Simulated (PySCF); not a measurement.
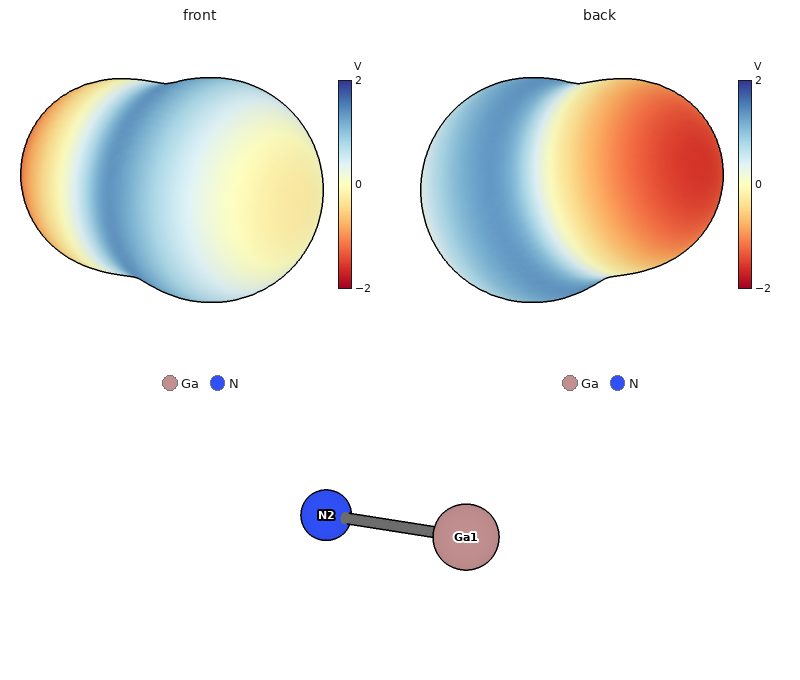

*GaN (triplet). The molecular electrostatic potential painted on the density surface at 0.001 e/bohr³, seen from the front and from behind; the colour scale runs from red (negative) to blue (positive). The bare structure is drawn below in the same view.*

Method: PBE0/cc-pVTZ(-PP), non-relativistic Hamiltonian with scalar-relativistic core potentials where named, at a bond length of 2.003 Å (PySCF 2.14.0).

```xyz
2

Ga    0.0000    0.0000   -0.3382
N     0.0000    0.0000    1.6648
```

Q: Which sites attract a positive test charge, and which a negative one?

A: A positive charge is drawn to the negative regions and a negative charge to the positive ones. The most negative region (about −1.6 V) lies over N2, the most positive (about +1.3 V) over Ga1. N2 is a likely acceptor of a hydrogen bond.
